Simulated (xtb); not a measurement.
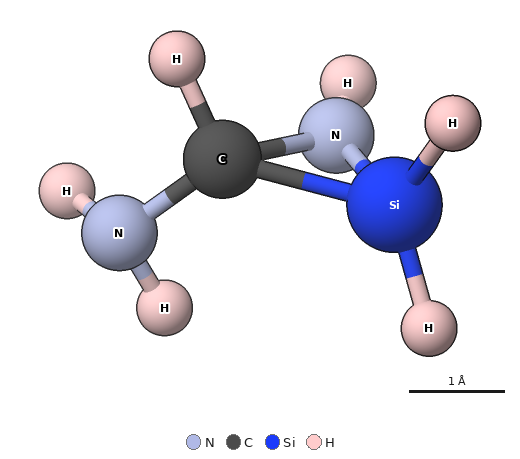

The structure as given in the input (ball-and-stick view, seen at a tilt). Bond lengths as drawn: C–H 1.17 Å, C–N 1.39 to 1.61 Å, C–Si 1.89 Å, H–N 0.77 to 1.09 Å, H–Si 1.35 to 1.49 Å and N–Si 1.62 Å.

**CH6N2Si: property calculation**

- system: CH6N2Si
- method: GFN2-xTB (xtb 6.7.1)

Log:
```
* xtb version 6.7.1
   ID    Z sym.   atoms
    1    7 N      1, 3
    2    6 C      2
    3   14 Si     4
    4    1 H      5-10

           -------------------------------------------------
          |                Calculation Setup                |
           -------------------------------------------------

          program call               : xtb --lmo --norestart --iterations 500 --acc 10 --etemp 5000 -I xtb.inp --parallel 1 -- mol.sdf
          coordinate file            : mol.sdf
          omp threads                :                     1

           -------------------------------------------------
          |                 G F N 2 - x T B                 |
           -------------------------------------------------

      * Hamiltonian:
        H0-scaling (s, p, d)           1.850000    2.230000    2.230000
        zeta-weighting                 0.500000
      * Dispersion:
        s8                             2.700000
        a1                             0.520000
        a2                             5.000000
        s9                             5.000000
      * Repulsion:
        kExp                           1.500000    1.000000
        rExp                           1.000000
      * Coulomb:
        alpha                          2.000000
        third order                    shell-resolved
        anisotropic                    true
        a3                             3.000000
        a5                             4.000000
        cn-shift                       1.200000
        cn-exp                         4.000000
        max-rad                        5.000000

          ...................................................
          :                      SETUP                      :
          :.................................................:
          :  # basis functions                  28          :
          :  # atomic orbitals                  27          :
          :  # shells                           15          :
          :  # electrons                        24          :
          :  max. iterations                   500          :
          :  Hamiltonian                  GFN2-xTB          :
          :  restarted?                      false          :
          :  GBSA solvation                  false          :
          :  PC potential                    false          :
          :  electronic temp.         5000.0000000     K    :
          :  accuracy                   10.0000000          :
          :  -> integral cutoff          0.2000000E+02      :
          :  -> integral neglect         0.1000000E-06      :
          :  -> SCF convergence          0.1000000E-04 Eh   :
          :  -> wf. convergence          0.1000000E-02 e    :
          :  Broyden damping             0.4000000          :
          :  net charge                          0          :
          :  unpaired electrons                  0          :
          ...................................................

 iter      E             dE          RMSdq      gap      omega  full diag
   1    -12.8153696 -0.128154E+02  0.607E+00    4.29       0.0  T
   2    -12.8649868 -0.496172E-01  0.303E+00    3.75       1.0  T
   3    -12.8665094 -0.152265E-02  0.290E+00    4.50       1.0  T
   4    -12.8796184 -0.131090E-01  0.126E+00    4.18       1.0  T
   5    -12.8786522  0.966184E-03  0.859E-01    4.29       1.0  T
   6    -12.8803086 -0.165637E-02  0.327E-01    4.17       1.0  T
   7    -12.8804539 -0.145283E-03  0.913E-02    4.13       1.0  T
   8    -12.8804563 -0.243718E-05  0.273E-02    4.13       1.2  T
   9    -12.8804588 -0.244825E-05  0.679E-03    4.13       4.7  T
  10    -12.8804588 -0.229884E-07  0.412E-03    4.13       7.7  T

   *** convergence criteria satisfied after 10 iterations ***

         #    Occupation            Energy/Eh            Energy/eV
      -------------------------------------------------------------
         1        2.0000           -0.7306657             -19.8824
       ...           ...                  ...                  ...
         6        2.0000           -0.5081662             -13.8279
         7        2.0000           -0.4569406             -12.4340
         8        2.0000           -0.4439712             -12.0811
         9        1.9999           -0.4257959             -11.5865
        10        1.9986           -0.3892684             -10.5925
        11        1.9955           -0.3710183             -10.0959
        12        1.9858           -0.3526451              -9.5960 (HOMO)
        13        0.0192           -0.2010309              -5.4703 (LUMO)
        14        0.0010           -0.1545542              -4.2056
        15        0.0001           -0.1123029              -3.0559
        16        0.0000           -0.0888767              -2.4185
        17        0.0000           -0.0561689              -1.5284
       ...           ...                  ...                  ...
        27                          1.1297308              30.7415
      -------------------------------------------------------------
                  HL-Gap            0.1516142 Eh            4.1256 eV
             Fermi-level           -0.2744401 Eh           -7.4679 eV

 localization/xTB-IFF output generation
 averaging CT terms over            1  occ. levels
 averaging CT terms over            1  virt. levels
 dipole moment (au) with gauge at origin
     X       Y       Z
  -0.2084  -0.3350  -0.8078  total (Debye):    2.285
cpu  time for init local
 initialization of trafo matrix to unity

 converged in     11 iterations, threshold :   0.98187576D-06
 lmo centers(Z=2) and atoms on file <lmocent.coord>
 LMO Fii/eV  ncent    charge center   contributions...
    1 sigma -15.29   1.93   1.04442   0.60280  -2.70789    3  N :  0.58    8  H :  0.42
    2 sigma -15.10   1.91  -0.76340   1.50354   1.40406    1  N :  0.57    2  C :  0.45
    3 sigma -14.35   2.03  -0.77638  -3.71991  -0.35086    9  H :  0.53    4  Si:  0.46
    4 sigma -14.32   1.95  -2.55711   1.45991   1.37471    1  N :  0.57    5  H :  0.43
    5 sigma -14.12   1.97  -1.77095   3.17104   1.35146    1  N :  0.56    6  H :  0.44
    6 sigma -13.79   1.95   0.55255   0.53604  -0.78930    3  N :  0.61    2  C :  0.37
    7 pi    -13.58   1.84   1.00591  -0.90736  -1.75859    3  N :  0.64    4  Si:  0.37
    8 sigma -13.42   2.01   2.64158  -3.37199   0.10747   10  H :  0.55    4  Si:  0.44
    9 sigma -13.02   1.97   1.52579   1.67832   1.24327    7  H :  0.51    2  C :  0.50
   10 pi    -11.97   1.84   0.51183  -0.47985   1.11336    2  C :  0.65    4  Si:  0.36
   11 LP    -11.37   1.08  -1.47778   1.90795   3.43386    1  N :  0.96
   12 LP    -11.33   1.33  -0.97412  -0.81330  -1.95832    3  N :  0.85    4  Si:  0.14
 starting deloc pi regularization ...
 thr    2.2000000000000002      # pi deloc LMO           2
 files:
 coordprot.0/xtbscreen.xyz/xtblmoinfo/lmocent.coord
 with protonation site input, xtbdock and
 LMO center info written

 SCC (total)                   0 d,  0 h,  0 min,  0.006 sec
 SCC setup                      ...        0 min,  0.000 sec (  0.972%)
 Dispersion                     ...        0 min,  0.000 sec (  0.689%)
 classical contributions        ...        0 min,  0.000 sec (  0.120%)
 integral evaluation            ...        0 min,  0.001 sec (  9.345%)
 iterations                     ...        0 min,  0.003 sec ( 48.420%)
 molecular gradient             ...        0 min,  0.001 sec ( 17.164%)
 printout                       ...        0 min,  0.001 sec ( 23.057%)

         :::::::::::::::::::::::::::::::::::::::::::::::::::::
         ::                     SUMMARY                     ::
         :::::::::::::::::::::::::::::::::::::::::::::::::::::
         :: total energy             -12.612057896039 Eh    ::
         :: gradient norm              0.685965893864 Eh/a0 ::
         :: HOMO-LUMO gap              4.125633396772 eV    ::
         ::.................................................::
         :: SCC energy               -12.880456323279 Eh    ::
         :: -> isotropic ES            0.033645148058 Eh    ::
         :: -> anisotropic ES          0.003420432542 Eh    ::
         :: -> anisotropic XC          0.007906044454 Eh    ::
         :: -> dispersion             -0.005207875127 Eh    ::
         :: repulsion energy           0.268398427241 Eh    ::
         :: add. restraining           0.000000000000 Eh    ::
         :: total charge               0.000000000164 e     ::
         :::::::::::::::::::::::::::::::::::::::::::::::::::::

           -------------------------------------------------
          |                Property Printout                |
           -------------------------------------------------

    * Orbital Energies and Occupations

         #    Occupation            Energy/Eh            Energy/eV
      -------------------------------------------------------------
         1        2.0000           -0.7306657             -19.8824
         2        2.0000           -0.6136157             -16.6973
         3        2.0000           -0.5825927             -15.8532
         4        2.0000           -0.5520477             -15.0220
         5        2.0000           -0.5144637             -13.9993
         6        2.0000           -0.5081662             -13.8279
         7        2.0000           -0.4569406             -12.4340
         8        2.0000           -0.4439712             -12.0811
         9        1.9999           -0.4257959             -11.5865
        10        1.9986           -0.3892684             -10.5925
        11        1.9955           -0.3710183             -10.0959
        12        1.9858           -0.3526451              -9.5960 (HOMO)
        13        0.0192           -0.2010309              -5.4703 (LUMO)
        14        0.0010           -0.1545542              -4.2056
        15        0.0001           -0.1123029              -3.0559
        16        0.0000           -0.0888767              -2.4185
        17        0.0000           -0.0561689              -1.5284
        18        0.0000           -0.0337042              -0.9171
        19                          0.0434919               1.1835
        20                          0.1131907               3.0801
        21                          0.1888783               5.1396
        22                          0.2666330               7.2555
        23                          0.3621487               9.8546
       ...                                ...                  ...
        27                          1.1297308              30.7415
      -------------------------------------------------------------
                  HL-Gap            0.1516142 Eh            4.1256 eV
             Fermi-level           -0.2744401 Eh           -7.4679 eV

     #   Z          covCN         q      C6AA      α(0)
     1   7          2.622    -0.314    28.095     7.872
     2   6          3.570    -0.012    21.606     6.764
     3   7          2.564    -0.400    30.390     8.187
     4  14          3.544     0.440   100.699    19.339
     5   1          0.861     0.152     1.388     1.845
     6   1          0.851     0.132     1.535     1.942
     7   1          0.904    -0.009     3.221     2.808
     8   1          0.865     0.167     1.291     1.780
     9   1          0.934    -0.058     4.279     3.234
    10   1          0.908    -0.099     5.519     3.675

 Mol. C6AA /au·bohr⁶  :       1223.641672
 Mol. C8AA /au·bohr⁸  :      37150.545810
 Mol. α(0) /au        :         57.445378

Wiberg/Mayer (AO) data.
largest (>0.10) Wiberg bond orders for each atom

 ---------------------------------------------------------------------------
     #   Z sym  total        # sym  WBO       # sym  WBO       # sym  WBO
 ---------------------------------------------------------------------------
     1   7      3.098 --     2      1.120     5      0.956     6      0.947
     2   6      3.799 --     1      1.120     7      0.972     3      0.846
                             4      0.803
     3   7      3.258 --     4      1.286     8      0.969     2      0.846
     4  14      3.882 --     3      1.286     9      0.882    10      0.875
                             2      0.803
     5   1      0.977 --     1      0.956
     6   1      0.981 --     1      0.947
     7   1      0.999 --     2      0.972
     8   1      0.972 --     3      0.969
     9   1      0.996 --     4      0.882
    10   1      0.989 --     4      0.875
 ---------------------------------------------------------------------------

molecular dipole:
                 x           y           z       tot (Debye)
 q only:       -0.180      -0.422      -0.212
   full:       -0.223      -0.280      -0.798       2.224
molecular quadrupole (traceless):
                xx          xy          yy          xz          yz          zz
 q only:       -0.265      -0.308       1.744      -0.184      -0.687      -1.479
  q+dip:        0.433       0.844       4.014       0.563      -2.050      -4.446
   full:       -0.192       0.612       3.991      -0.063      -1.413      -3.800

           -------------------------------------------------
          | TOTAL ENERGY              -12.612057896039 Eh   |
          | GRADIENT NORM               0.685965893864 Eh/α |
          | HOMO-LUMO GAP               4.125633396772 eV   |
           -------------------------------------------------

------------------------------------------------------------------------
------------------------------------------------------------------------
 total:
 *  cpu-time:     0 d,  0 h,  0 min,  0.013 sec
 * ratio c/w:     1.000 speedup
 SCF:
 *  cpu-time:     0 d,  0 h,  0 min,  0.006 sec
 * ratio c/w:     1.000 speedup
```

File xtblmoinfo:
```
10
 7       -1.7069896084        2.0666044899        1.8317115326 -0.3143348695E+00
 6        0.4168735831        0.7819686704        0.9822796396 -0.1167064584E-01
 7        0.6493098964        0.1041239095       -1.9762755811 -0.3998553952E+00
14        0.7324578459       -2.5120129375       -0.3734098822  0.4404516377E+00
 1       -3.0734505691        1.0442626565        1.0138380659  0.1519490731E+00
 1       -1.8706398908        3.9417797233        1.0091137505  0.1315925018E+00
 1        2.0446836668        2.2349790876        1.3426504115 -0.8800081050E-02
 1        1.2292668441        0.8180624393       -3.1120009820  0.1668162034E+00
 1       -1.2691400653       -4.0986269917       -0.3429852916 -0.5756959978E-01
 1        3.2611003733       -3.5989834043        0.2621050135 -0.9857882436E-01
   12    0.89900128   -0.20103085   -0.35264509  -12.88045881
 1        1.0444153547        0.6028043628       -2.7078881264
 1       -0.7634021640        1.5035439730        1.4040566683
 1       -0.7763766646       -3.7199058533       -0.3508627117
 1       -2.5571148396        1.4599115849        1.3747122288
 1       -1.7709511518        3.1710410118        1.3514580727
 1        0.5525489450        0.5360382795       -0.7893038392
 3        1.0059148073       -0.9073582292       -1.7585850954
 1        2.6415791512       -3.3719880581        0.1074729711
 1        1.5257931948        1.6783241034        1.2432689667
 3        0.5118295550       -0.4798466563        1.1133618355
 2       -1.6353623867        2.0170245171        2.3323824406
 2        0.1419879049       -0.1825697571       -1.9706655741
  0.191295  0.357494  0.174578  0.198756  0.000267  0.049966  0.000109  0.008244  0.014473  0.004817
  0.006117  0.085532  0.048710  0.835890  0.001066  0.005365  0.012073  0.001119  0.001413  0.002716
```

This output came from the following input.

The input (mol.sdf):
```

     RDKit          3D

 10 10  0  0  0  0  0  0  0  0999 V2000
   -0.9033    1.0936    0.9693 N   0  0  0  0  0  0  0  0  0  0  0  0
    0.2206    0.4138    0.5198 C   0  0  2  0  0  0  0  0  0  0  0  0
    0.3436    0.0551   -1.0458 N   0  0  0  0  0  0  0  0  0  0  0  0
    0.3876   -1.3293   -0.1976 Si  0  0  0  0  0  4  0  0  0  0  0  0
   -1.6264    0.5526    0.5365 H   0  0  0  0  0  0  0  0  0  0  0  0
   -0.9899    2.0859    0.5340 H   0  0  0  0  0  0  0  0  0  0  0  0
    1.0820    1.1827    0.7105 H   0  0  0  0  0  0  0  0  0  0  0  0
    0.6505    0.4329   -1.6468 H   0  0  0  0  0  0  0  0  0  0  0  0
   -0.6716   -2.1689   -0.1815 H   0  0  0  0  0  0  0  0  0  0  0  0
    1.7257   -1.9045    0.1387 H   0  0  0  0  0  0  0  0  0  0  0  0
  2  1  1  0
  3  2  1  0
  4  3  1  0
  4  2  1  0
  5  1  1  0
  6  1  1  0
  2  7  1  1
  8  3  1  0
  9  4  1  0
 10  4  1  0
M  END
$$$$
```

File xtb.inp:
```
$chrg 0
$spin 0
$end
```

Launch command:
```bash
xtb --lmo --norestart --iterations 500 --acc 10 --etemp 5000 -I xtb.inp --parallel 1 -- mol.sdf > xtb.out 2> xtb.err
```

Results in brief:

| quantity | value |
| --- | --- |
| outcome | converged |
| electrons treated | 24 |
| total energy | −12.612058 hartree |
| dispersion energy | −0.005208 hartree |
| basis functions | 28 |
| HOMO | −9.60 eV |
| LUMO | −5.47 eV |
| dipole moment | 2.22 D |
| hardware | 1 thread of Arm Neoverse V1, 24 GiB of memory available, shared host |
| peak memory | 0.074 GiB |

Remarks:

Settings noted for this run: method = gfn2-xtb; task = lmo; x = {"max_iter": 500, "accuracy": 10, "etemp": 5000}; geo = {"prev": 1, "rattle": 0.1}; partner = rattled. These settings are looser than, or depart from, a standard set-up, so the numbers are not reference values for this system.
